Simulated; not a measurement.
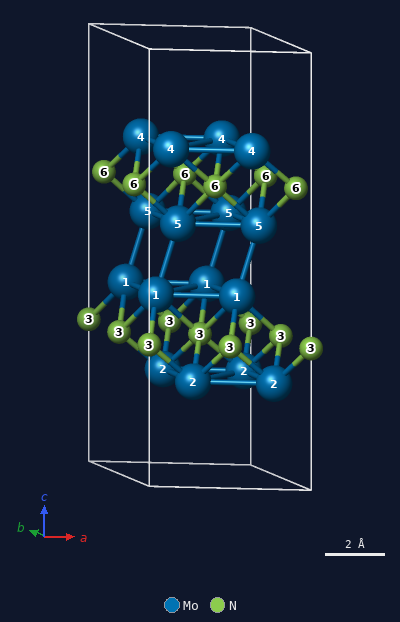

Fig. 1: The structure as given in the input (ball-and-stick view of the 2 × 2 repeat of the cell, with the vacuum cut short, seen slightly off an axis; atoms are numbered from 1 in the order of the input). An atom can appear more than once, as a periodic image. Near neighbours in the periodic cell (some may lie outside the picture): Mo has 7 Mo at 2.52 to 2.77 Å and 3 N at 2.16 Å; Mo has 6 Mo at 2.77 Å and 3 N at 2.11 Å; N has 6 Mo at 2.11 to 2.16 Å.

Mo2N: geometry relaxation (part 1 of 2)

- system: Mo2N (slab, 6 atoms in the cell)
- method: DFT PBE+D3(BJ), scalar-relativistic, plane waves, PAW, PAW set soft_1, no spin polarisation

The input holds or restrains some coordinates. Forces given for the steps count only the free coordinates. Figures and captions count atoms from 1; the log counts them from 0 in places.

Log:
```
Engine: dft, x86_64-unknown-linux-gnu
Pseudopotentials: kind: paw
Pseudopotential: Mo, paw, valence charge 14, recommended cutoff 420 eV (normal), [file]
Pseudopotential: N, paw, valence charge 5, recommended cutoff 420 eV (normal), [file]
Functional definition: PBE
  parameter kappa = 0.804
  parameter beta = 0.06672455060314922
  exchange = pbe_x(kappa = kappa, mu = beta*pi^2/3)
  correlation = pbe_c(beta = beta)
Crystal: 6 atoms, lattice volume = 153.961 Å³
Basis set: ecut = 420 eV, 3017 PW (Γ), exchange–correlation on 40×40×320 points (8 copies of the dense FFT grid, shifted against one another)
Bands: 40, of which v1, the nominal top of the filled ones, is band 33 counted from 1 (32 counted from 0)
Symmetry: 2 space group operations
k-points: 43 of 144 (time reversal used)
Non-local potential: Mo, projectors of the file, l = 0: 3, l = 1: 2, l = 2: 2, l = 3: 1
Non-local potential: N, projectors of the file, l = 0: 2, l = 1: 2, l = 2: 1
PAW form: soft (Blöchl's): semilocal exchange-correlation on the pseudo side does not see the compensation charge
PAW one-centre angular grid: Mo, 590 points (default); XC on 64 Gauss nodes
PAW one-centre angular grid: N, 110 points (default); XC on 64 Gauss nodes
Initial density: superposition of atomic densities (neutral atoms: chi_scale 0, normalization atom)
Initial wavefunctions: pseudopotential atomic-orbital guess
Functional: x = pbe(κ = 0.804, μ = 0.2195149727645171), c = pbe(β = 0.06672455060314922)
SCF iter   1: F=—  HF=-20599.867936 eV  |F-HF|=—  |Δ(HF+E_count)|=         —  Δρ=1.21e-1  dr2=3.43e1  ethr=3.10e-3  p=-0.000 e·Å  D=-6.25e-7 V/Å  ΔV_dip=0.00 eV  dr2_dipole=7.03e-7  V_vac-E_F(+/−)=6.06/6.06 eV  ⟨swp⟩=8.1  Hψ=8679  notcnv=0
efield: sawtooth ramp at fractional position 0.8483 (placed from the atoms, in the widest stretch of the axis that holds none; the zero of the levels goes with the place), width 0.0400; the density the first Hamiltonian is built on has a dipole p = -0.000 e·Å; the dipole correction subtracts the counter field D = -6.25e-7 V/Å, which shifts the + side's vacuum level by +0.00 eV against the − side's; the planar-averaged density in the ramp window peaks in size at 1.8e-6 e/Å³
preconditioner: auto → LDOS  [metal: Δε(μ)=0.045 eV  Ē_g=8.102 eV  σ=0.100 eV  W_gap=0.25  n_scr=16 (ndim 8)  ℏωp=17.4 eV  f_vac=0.479  D(μ)=2.22/eV (n_scr^D=10)  β→1.0]
SCF iter   2: F=—  HF=-20599.509978 eV  |F-HF|=—  |Δ(HF+E_count)|=   3.58e-1  Δρ=1.37e-1  dr2=3.60e1  ethr=3.10e-3  p=-0.000 e·Å  D=-4.72e-4 V/Å  ΔV_dip=0.01 eV  dr2_dipole=3.76e-5  V_vac-E_F(+/−)=5.29/5.28 eV  ⟨swp⟩=5.0  Hψ=4977  notcnv=0  defer=66
SCF iter   3: F=—  HF=-20592.817509 eV  |F-HF|=—  |Δ(HF+E_count)|=    6.69e0  Δρ=1.27e-2  dr2=6.18e-1  ethr=3.10e-3  p=0.000 e·Å  D=5.70e-6 V/Å  ΔV_dip=-0.00 eV  dr2_dipole=4.24e-6  V_vac-E_F(+/−)=5.32/5.32 eV  ⟨swp⟩=3.9  Hψ=4769  notcnv=0  defer=47
SCF iter   4: F=—  HF=-20592.799203 eV  |F-HF|=—  |Δ(HF+E_count)|=   1.83e-2  Δρ=5.29e-3  dr2=1.09e-1  ethr=9.36e-4  p=-0.000 e·Å  D=-3.45e-5 V/Å  ΔV_dip=0.00 eV  dr2_dipole=1.15e-7  V_vac-E_F(+/−)=5.10/5.10 eV  ⟨swp⟩=2.7  Hψ=3103  notcnv=0  defer=52
SCF iter   5: F=—  HF=-20592.775275 eV  |F-HF|=—  |Δ(HF+E_count)|=   2.39e-2  Δρ=2.59e-3  dr2=1.33e-2  ethr=1.66e-4  p=0.000 e·Å  D=1.18e-5 V/Å  ΔV_dip=-0.00 eV  dr2_dipole=1.57e-9  V_vac-E_F(+/−)=5.08/5.08 eV  ⟨swp⟩=3.1  Hψ=3430  notcnv=0  defer=51
SCF iter   6: F=—  HF=-20592.772594 eV  |F-HF|=—  |Δ(HF+E_count)|=   2.68e-3  Δρ=5.53e-4  dr2=1.10e-3  ethr=2.02e-5  p=0.000 e·Å  D=1.36e-5 V/Å  ΔV_dip=-0.00 eV  dr2_dipole=2.48e-7  V_vac-E_F(+/−)=5.07/5.07 eV  ⟨swp⟩=2.6  Hψ=2840  notcnv=0  defer=51
SCF iter   7: F=—  HF=-20592.772766 eV  |F-HF|=—  |Δ(HF+E_count)|=   1.72e-4  Δρ=2.28e-4  dr2=1.40e-4  ethr=1.67e-6  p=0.000 e·Å  D=5.63e-6 V/Å  ΔV_dip=-0.00 eV  dr2_dipole=1.20e-11  V_vac-E_F(+/−)=5.05/5.05 eV  ⟨swp⟩=2.4  Hψ=3012  notcnv=0  defer=51
SCF iter   8: F=—  HF=-20592.772754 eV  |F-HF|=—  |Δ(HF+E_count)|=   1.20e-5  Δρ=4.26e-5  dr2=1.53e-5  ethr=2.13e-7  p=0.000 e·Å  D=4.36e-6 V/Å  ΔV_dip=-0.00 eV  dr2_dipole=6.38e-10  V_vac-E_F(+/−)=5.04/5.04 eV  ⟨swp⟩=2.9  Hψ=3136  notcnv=0  defer=51
SCF iter   9: F=—  HF=-20592.772754 eV  |F-HF|=—  |Δ(HF+E_count)|=   5.75e-7  Δρ=1.67e-5  dr2=9.39e-7  ethr=2.32e-8  p=0.000 e·Å  D=1.47e-6 V/Å  ΔV_dip=-0.00 eV  dr2_dipole=1.22e-9  V_vac-E_F(+/−)=5.04/5.04 eV  ⟨swp⟩=2.4  Hψ=2601  notcnv=0  defer=51
SCF iter  10: F=—  HF=-20592.772755 eV  |F-HF|=—  |Δ(HF+E_count)|=   2.34e-7  Δρ=9.43e-6  dr2=3.60e-7  ethr=3.41e-10  p=0.000 e·Å  D=1.14e-6 V/Å  ΔV_dip=-0.00 eV  dr2_dipole=8.14e-11  V_vac-E_F(+/−)=5.04/5.04 eV  ⟨swp⟩=21.1  Hψ=17710  notcnv=0
SCF iter  11: F=-20592.772755 eV  HF=-20592.772755 eV  |F-HF|=1.69e-9  |Δ(HF+E_count)|=   2.24e-8  Δρ=2.16e-6  dr2=1.50e-8  ethr=3.41e-10  p=0.000 e·Å  D=5.10e-7 V/Å  ΔV_dip=-0.00 eV  dr2_dipole=7.60e-12  V_vac-E_F(+/−)=5.04/5.04 eV  ⟨swp⟩=12.2  Hψ=14053  notcnv=0
SCF 1 converged in 11 iterations: F = -20592.772755 eV  dr2 = 1.50e-8
  greatest PAW one-centre occupation: 0.999 electrons in one spin orbital (limit 2), on the Mo atom at site 4 (counted from 0), in its partial waves of l = 0
relax step   1: F+E_penalty+E_count = -20592.77275452 eV  Δ(F+E_penalty+E_count) = +0.000e0 eV  max|allowed force component| = 2.450e-1 eV/Å  Δτ_max = 0.0000 Å  (11 SCF iters, dr2 threshold 2.25e-7 eV, accepted)
Initial density: handed on by an earlier stage of this run
Initial wavefunctions: those handed on with the density
iter 1 solved again at ethr=5.45e-5 eV; its pass at ethr=3.10e-3 eV (dr2=3.59e-2 eV) is discarded
SCF iter   1: F=—  HF=-20592.775660 eV  |F-HF|=—  |Δ(HF+E_count)|=         —  Δρ=2.89e-3  dr2=3.61e-2  ethr=5.45e-5  p=0.000 e·Å  D=5.28e-7 V/Å  ΔV_dip=-0.00 eV  dr2_dipole=5.48e-3  V_vac-E_F(+/−)=5.03/5.03 eV  ⟨swp⟩=1.8  Hψ=4875  notcnv=0  defer=47
efield: sawtooth ramp at fractional position 0.8483 (handed on by an earlier solve), width 0.0400; the density the first Hamiltonian is built on has a dipole p = 0.000 e·Å; the dipole correction subtracts the counter field D = 5.28e-7 V/Å, which shifts the + side's vacuum level by -0.00 eV against the − side's; the planar-averaged density in the ramp window peaks in size at 3.5e-6 e/Å³
preconditioner: auto → LDOS  [metal: Δε(μ)=0.006 eV  Ē_g=6.766 eV  σ=0.100 eV  W_gap=0.04  n_scr=16 (ndim 8)  ℏωp=17.4 eV  f_vac=0.483  D(μ)=4.21/eV (n_scr^D=16)  β→1.0]
SCF iter   2: F=—  HF=-20592.774914 eV  |F-HF|=—  |Δ(HF+E_count)|=   7.46e-4  Δρ=7.38e-4  dr2=1.61e-3  ethr=5.45e-5  p=-0.000 e·Å  D=-3.77e-5 V/Å  ΔV_dip=0.00 eV  dr2_dipole=5.18e-5  V_vac-E_F(+/−)=5.04/5.04 eV  ⟨swp⟩=2.2  Hψ=2194  notcnv=0  defer=47
SCF iter   3: F=—  HF=-20592.774615 eV  |F-HF|=—  |Δ(HF+E_count)|=   2.99e-4  Δρ=3.69e-4  dr2=3.45e-4  ethr=2.43e-6  p=-0.000 e·Å  D=-3.32e-4 V/Å  ΔV_dip=0.01 eV  dr2_dipole=7.66e-7  V_vac-E_F(+/−)=5.05/5.04 eV  ⟨swp⟩=3.0  Hψ=3618  notcnv=0  defer=47
SCF iter   4: F=—  HF=-20592.774527 eV  |F-HF|=—  |Δ(HF+E_count)|=   8.85e-5  Δρ=6.09e-5  dr2=9.13e-6  ethr=5.23e-7  p=-0.000 e·Å  D=-1.28e-4 V/Å  ΔV_dip=0.00 eV  dr2_dipole=8.79e-9  V_vac-E_F(+/−)=5.04/5.04 eV  ⟨swp⟩=2.5  Hψ=3000  notcnv=0  defer=47
iter 5 did not close the SCF: its close was put off until two iterations running show no level that it waits for move by more than its bar (scf_convergence_deferred on its scf_iter line)
SCF iter   5: F=-20592.774526 eV  HF=-20592.774526 eV  |F-HF|=1.93e-7  |Δ(HF+E_count)|=   4.14e-7  Δρ=1.98e-5  dr2=8.49e-7  ethr=5.68e-9  p=-0.000 e·Å  D=-8.84e-5 V/Å  ΔV_dip=0.00 eV  dr2_dipole=1.69e-7  V_vac-E_F(+/−)=5.04/5.04 eV  ⟨swp⟩=20.1  Hψ=18483  notcnv=0
SCF iter   6: F=-20592.774526 eV  HF=-20592.774526 eV  |F-HF|=1.63e-7  |Δ(HF+E_count)|=   3.11e-7  Δρ=7.22e-6  dr2=1.93e-7  ethr=1.29e-9  p=-0.000 e·Å  D=-5.68e-5 V/Å  ΔV_dip=0.00 eV  dr2_dipole=1.26e-7  V_vac-E_F(+/−)=5.04/5.04 eV  ⟨swp⟩=10.3  Hψ=15058  notcnv=0
SCF 2 converged in 6 iterations: F = -20592.774526 eV  dr2 = 1.93e-7
  greatest PAW one-centre occupation: 0.999 electrons in one spin orbital (limit 2), on the Mo atom at site 0 (counted from 0), in its partial waves of l = 0
relax step   2: F+E_penalty+E_count = -20592.77452629 eV  Δ(F+E_penalty+E_count) = -1.772e-3 eV  max|allowed force component| = 6.762e-2 eV/Å  Δτ_max = 0.0286 Å  (6 SCF iters, dr2 threshold 3.75e-6 eV, accepted)
SCF iter   1: F=—  HF=-20592.775645 eV  |F-HF|=—  |Δ(HF+E_count)|=         —  Δρ=1.47e-3  dr2=9.69e-3  ethr=1.55e-4  p=-0.000 e·Å  D=-5.68e-5 V/Å  ΔV_dip=0.00 eV  dr2_dipole=2.29e-3  V_vac-E_F(+/−)=5.04/5.04 eV  ⟨swp⟩=2.0  Hψ=2979  notcnv=0  defer=37
efield: sawtooth ramp at fractional position 0.8483 (handed on by an earlier solve), width 0.0400; the density the first Hamiltonian is built on has a dipole p = -0.000 e·Å; the dipole correction subtracts the counter field D = -5.68e-5 V/Å, which shifts the + side's vacuum level by +0.00 eV against the − side's; the planar-averaged density in the ramp window peaks in size at 3.6e-6 e/Å³
preconditioner: auto → LDOS  [metal: Δε(μ)=0.006 eV  Ē_g=6.773 eV  σ=0.100 eV  W_gap=0.03  n_scr=16 (ndim 8)  ℏωp=17.4 eV  f_vac=0.483  D(μ)=4.35/eV (n_scr^D=16)  β→1.0]
SCF iter   2: F=—  HF=-20592.775412 eV  |F-HF|=—  |Δ(HF+E_count)|=   2.34e-4  Δρ=4.40e-4  dr2=5.79e-4  ethr=1.47e-5  p=0.000 e·Å  D=3.11e-6 V/Å  ΔV_dip=-0.00 eV  dr2_dipole=3.22e-6  V_vac-E_F(+/−)=5.04/5.04 eV  ⟨swp⟩=2.2  Hψ=2674  notcnv=0  defer=37
SCF iter   3: F=—  HF=-20592.775302 eV  |F-HF|=—  |Δ(HF+E_count)|=   1.10e-4  Δρ=2.23e-4  dr2=1.35e-4  ethr=8.78e-7  p=0.000 e·Å  D=1.53e-4 V/Å  ΔV_dip=-0.00 eV  dr2_dipole=3.46e-7  V_vac-E_F(+/−)=5.04/5.04 eV  ⟨swp⟩=2.9  Hψ=3459  notcnv=0  defer=37
SCF iter   4: F=—  HF=-20592.775267 eV  |F-HF|=—  |Δ(HF+E_count)|=   3.46e-5  Δρ=3.35e-5  dr2=1.91e-6  ethr=2.05e-7  p=0.000 e·Å  D=5.60e-5 V/Å  ΔV_dip=-0.00 eV  dr2_dipole=2.23e-9  V_vac-E_F(+/−)=5.04/5.04 eV  ⟨swp⟩=2.5  Hψ=2851  notcnv=0  defer=37
SCF iter   5: F=—  HF=-20592.775267 eV  |F-HF|=—  |Δ(HF+E_count)|=   2.64e-7  Δρ=1.16e-5  dr2=3.02e-7  ethr=4.33e-10  p=0.000 e·Å  D=3.41e-5 V/Å  ΔV_dip=-0.00 eV  dr2_dipole=1.78e-8  V_vac-E_F(+/−)=5.04/5.04 eV  ⟨swp⟩=18.4  Hψ=17583  notcnv=0
SCF iter   6: F=-20592.775268 eV  HF=-20592.775268 eV  |F-HF|=2.09e-8  |Δ(HF+E_count)|=   1.74e-7  Δρ=4.24e-6  dr2=5.60e-8  ethr=4.33e-10  p=0.000 e·Å  D=2.17e-5 V/Å  ΔV_dip=-0.00 eV  dr2_dipole=2.74e-8  V_vac-E_F(+/−)=5.04/5.04 eV  ⟨swp⟩=12.0  Hψ=13896  notcnv=0
SCF 3 converged in 6 iterations: F = -20592.775268 eV  dr2 = 5.60e-8
relax step   3: F+E_penalty+E_count = -20592.77526758 eV  Δ(F+E_penalty+E_count) = -7.413e-4 eV  max|allowed force component| = 2.332e-2 eV/Å  Δτ_max = 0.0149 Å  (6 SCF iters, dr2 threshold 2.86e-7 eV, accepted)
SCF iter   1: F=—  HF=-20592.775305 eV  |F-HF|=—  |Δ(HF+E_count)|=         —  Δρ=1.54e-4  dr2=7.26e-5  ethr=1.58e-6  p=0.000 e·Å  D=2.17e-5 V/Å  ΔV_dip=-0.00 eV  dr2_dipole=2.25e-5  V_vac-E_F(+/−)=5.04/5.04 eV  ⟨swp⟩=2.0  Hψ=2978  notcnv=0
efield: sawtooth ramp at fractional position 0.8483 (handed on by an earlier solve), width 0.0400; the density the first Hamiltonian is built on has a dipole p = 0.000 e·Å; the dipole correction subtracts the counter field D = 2.17e-5 V/Å, which shifts the + side's vacuum level by -0.00 eV against the − side's; the planar-averaged density in the ramp window peaks in size at 3.3e-6 e/Å³
preconditioner: auto → LDOS  [metal: Δε(μ)=0.008 eV  Ē_g=6.769 eV  σ=0.100 eV  W_gap=0.05  n_scr=16 (ndim 8)  ℏωp=17.4 eV  f_vac=0.483  D(μ)=4.33/eV (n_scr^D=16)  β→1.0]
SCF iter   2: F=—  HF=-20592.775300 eV  |F-HF|=—  |Δ(HF+E_count)|=   4.92e-6  Δρ=7.90e-5  dr2=1.54e-5  ethr=1.10e-7  p=0.000 e·Å  D=9.85e-8 V/Å  ΔV_dip=-0.00 eV  dr2_dipole=1.17e-7  V_vac-E_F(+/−)=5.05/5.05 eV  ⟨swp⟩=3.2  Hψ=3441  notcnv=0
SCF iter   3: F=—  HF=-20592.775297 eV  |F-HF|=—  |Δ(HF+E_count)|=   3.12e-6  Δρ=2.53e-5  dr2=2.49e-6  ethr=2.34e-8  p=-0.000 e·Å  D=-1.11e-5 V/Å  ΔV_dip=0.00 eV  dr2_dipole=7.18e-8  V_vac-E_F(+/−)=5.05/5.05 eV  ⟨swp⟩=2.5  Hψ=3112  notcnv=0
SCF iter   4: F=—  HF=-20592.775296 eV  |F-HF|=—  |Δ(HF+E_count)|=   4.95e-7  Δρ=5.18e-6  dr2=1.02e-7  ethr=3.78e-9  p=-0.000 e·Å  D=-8.19e-6 V/Å  ΔV_dip=0.00 eV  dr2_dipole=7.03e-9  V_vac-E_F(+/−)=5.05/5.05 eV  ⟨swp⟩=3.0  Hψ=3123  notcnv=0
SCF iter   5: F=-20592.775296 eV  HF=-20592.775296 eV  |F-HF|=4.68e-9  |Δ(HF+E_count)|=   2.98e-9  Δρ=1.92e-6  dr2=1.37e-8  ethr=6.28e-11  p=-0.000 e·Å  D=-7.03e-6 V/Å  ΔV_dip=0.00 eV  dr2_dipole=3.45e-11  V_vac-E_F(+/−)=5.05/5.05 eV  ⟨swp⟩=14.7  Hψ=14368  notcnv=0
SCF 4 converged in 5 iterations: F = -20592.775296 eV  dr2 = 1.37e-8
relax step   4: F+E_penalty+E_count = -20592.77529639 eV  Δ(F+E_penalty+E_count) = -2.881e-5 eV  max|allowed force component| = 7.473e-3 eV/Å  Δτ_max = 0.0017 Å  (5 SCF iters, dr2 threshold 4.14e-8 eV, accepted)
SCF iter   1: F=—  HF=-20592.775299 eV  |F-HF|=—  |Δ(HF+E_count)|=         —  Δρ=8.64e-5  dr2=2.88e-5  ethr=3.84e-7  p=-0.000 e·Å  D=-7.03e-6 V/Å  ΔV_dip=0.00 eV  dr2_dipole=1.27e-5  V_vac-E_F(+/−)=5.05/5.05 eV  ⟨swp⟩=2.0  Hψ=3074  notcnv=0
efield: sawtooth ramp at fractional position 0.8483 (handed on by an earlier solve), width 0.0400; the density the first Hamiltonian is built on has a dipole p = -0.000 e·Å; the dipole correction subtracts the counter field D = -7.03e-6 V/Å, which shifts the + side's vacuum level by +0.00 eV against the − side's; the planar-averaged density in the ramp window peaks in size at 3.3e-6 e/Å³
preconditioner: auto → LDOS  [metal: Δε(μ)=0.007 eV  Ē_g=6.771 eV  σ=0.100 eV  W_gap=0.04  n_scr=16 (ndim 8)  ℏωp=17.4 eV  f_vac=0.483  D(μ)=4.33/eV (n_scr^D=16)  β→1.0]
SCF iter   2: F=—  HF=-20592.775298 eV  |F-HF|=—  |Δ(HF+E_count)|=   1.19e-6  Δρ=2.44e-5  dr2=1.53e-6  ethr=4.36e-8  p=0.000 e·Å  D=1.36e-6 V/Å  ΔV_dip=-0.00 eV  dr2_dipole=8.62e-8  V_vac-E_F(+/−)=5.05/5.05 eV  ⟨swp⟩=2.2  Hψ=2719  notcnv=0
SCF iter   3: F=—  HF=-20592.775300 eV  |F-HF|=—  |Δ(HF+E_count)|=   2.03e-6  Δρ=1.47e-5  dr2=5.10e-7  ethr=2.31e-9  p=0.000 e·Å  D=1.35e-5 V/Å  ΔV_dip=-0.00 eV  dr2_dipole=6.09e-9  V_vac-E_F(+/−)=5.05/5.05 eV  ⟨swp⟩=2.8  Hψ=3469  notcnv=0
SCF iter   4: F=—  HF=-20592.775300 eV  |F-HF|=—  |Δ(HF+E_count)|=   9.66e-8  Δρ=5.68e-6  dr2=6.69e-8  ethr=7.73e-10  p=0.000 e·Å  D=5.79e-6 V/Å  ΔV_dip=-0.00 eV  dr2_dipole=5.71e-10  V_vac-E_F(+/−)=5.05/5.05 eV  ⟨swp⟩=2.7  Hψ=3010  notcnv=0
SCF iter   5: F=-20592.775300 eV  HF=-20592.775300 eV  |F-HF|=4.23e-9  |Δ(HF+E_count)|=   7.79e-9  Δρ=1.28e-6  dr2=5.18e-9  ethr=1.36e-11  p=0.000 e·Å  D=3.19e-6 V/Å  ΔV_dip=-0.00 eV  dr2_dipole=6.73e-10  V_vac-E_F(+/−)=5.05/5.05 eV  ⟨swp⟩=13.3  Hψ=14021  notcnv=0
SCF 5 converged in 5 iterations: F = -20592.775300 eV  dr2 = 5.18e-9
relax step   5: F+E_penalty+E_count = -20592.77529991 eV  Δ(F+E_penalty+E_count) = -3.524e-6 eV  max|allowed force component| = 1.733e-4 eV/Å  Δτ_max = 0.0011 Å  (5 SCF iters, accepted)
```

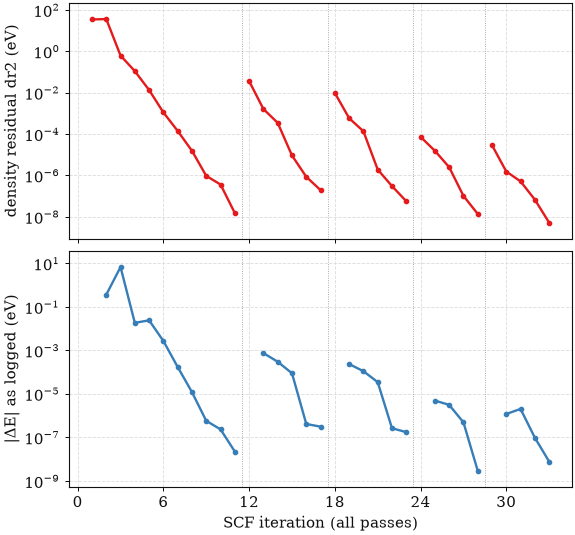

Fig. 2: Convergence of the self-consistent field: density residual dr2 and size of the energy change against the SCF iteration. The dotted lines part the SCF passes of the relaxation: geometry steps, rejected trials and re-solves on a re-selected basis. The 5 passes take 5 to 11 iterations each, 33 in all.

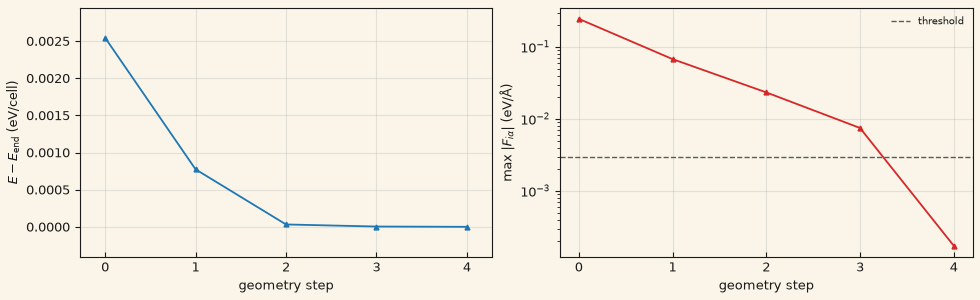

Fig. 3: Progress of the restrained relaxation, step by step (the first geometry is step 0 here and step 1 in the log).

Time and hardware: a run of the PBE+D3(BJ) relaxation behind this (6 atoms in its input) took 5.3 min of wall time on one thread of Arm Neoverse N1, with a peak memory of 0.47 GiB. Launch command: `dft run input.yaml --threads 1 --pin off --max-ram 3072MiB --backend cpu --events-out ev --progress --plain --runs-dir out`. The host was shared, and the program was a development build.
